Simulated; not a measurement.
# Bands of 1T-SrCl₂ monolayer along high-symmetry lines in an electric field

1T-SrCl₂ monolayer; a = 4.399 Å in the plane. Calculated with the PBE functional (a plane-wave cutoff of 420 eV and 12 × 12 × 1 k-points). The field stands at right angles to the layer. Each panel has its zero at its own valence-band top.

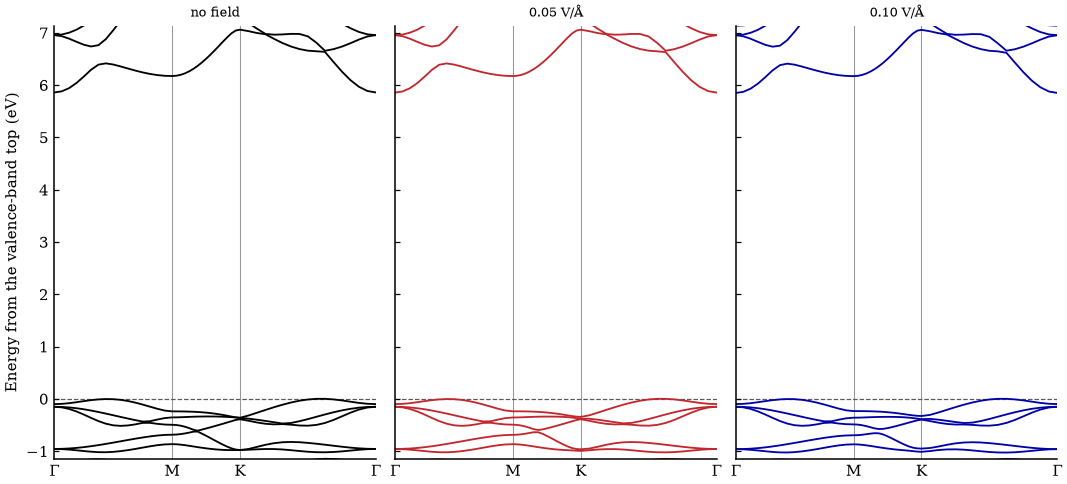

```
   field  gap on the path (eV)  smallest vertical gap (eV)                                     valence top  conduction bottom
no field                  5.86                        5.96  between Γ and K (about 38 % of the way from Γ)                  Γ
0.05 V/Å                  5.86                        5.96  between Γ and K (about 38 % of the way from Γ)                  Γ
0.10 V/Å                  5.85                        5.95  between Γ and K (about 38 % of the way from Γ)                  Γ
```

The gap on this path changes by less than 0.01 eV. PBE as a rule gives too small a gap, so the measured one is probably larger.

Wall times of the underlying runs (PBE-D3(BJ), SrCl2, 3 atoms, k-mesh 12×12×1, cutoff 420 eV):

| run | hardware | wall time |
| --- | --- | --- |
| SCF, bands and DOS | 2 threads of Arm Neoverse V2, shared host | 36 s |
| SCF and bands | 2 threads of Arm Neoverse V2, overloaded host | 27 s |
| SCF and bands | 2 threads of Arm Neoverse V2, shared host | 25 s |
